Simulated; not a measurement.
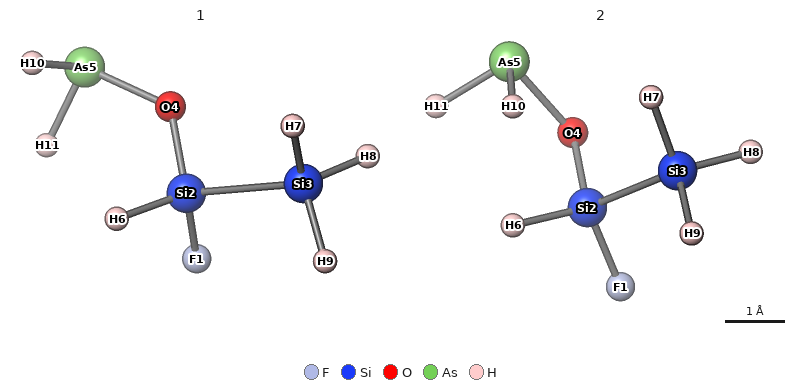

Two geometries of Si$_{2}$AsH$_{6}$OF, drawn at one scale. One is the start of a relaxation, the other its converged end. The picture is a ball-and-stick view, seen at a tilt.

Method: RKS PBE0/def2-SVP. (no spin polarisation; force threshold 0.015 eV/Å; at most 40 steps)

Which one is relaxed?

Structure 1 is the relaxed one. The run was meant to prepare an end point of a later path (inversion) calculation, from a guessed geometry; whether the relaxed structure still is that end point isn't judged here. The atom that moves furthest after the best rigid fit is H10 (1.77 Å). By element the largest moves are H 1.77 Å, O 0.97 Å, As 0.81 Å, F 0.63 Å, Si 0.52 Å. Near-neighbour distances that change, for instance: Si2–Si3 2.208 → 2.339 Å, Si2–O4 1.725 → 1.653 Å, Si3–H8 1.442 → 1.494 Å, As5–H10 1.579 → 1.536 Å. Bond angles that change, for instance: Si2–O4–As5 108.8° → 131.0°, O4–As5–H10 90.6° → 97.0°, O4–As5–H11 92.2° → 97.9°. Among other motions, groups turn about Si2–O4 by about 85°, O4–As5 by about 60°. The energy falls by 63.5 kJ/mol in 32 accepted moves (38 points after the start). The largest force component goes from 1.7 to 0.011 eV/Å. The line search rejected the trial steps at points 6, 13, 17, 23, 30, 32 of the run, counted from 0. The forces were under the threshold at step 29 (counted from 0), but the run went on from there.

Run time: the PBE0/def2-SVP relaxation behind this (11 atoms in its input) took 2.7 min (wall time) on 2 threads of Arm Neoverse V2, with a peak memory of 0.34 GiB. Command: `dft run input.yaml --threads 2 --pin off --max-ram 3072MiB --backend cpu --events-out ev --progress --plain --runs-dir out`. The host was shared, so the time is rough. The program was a development build.
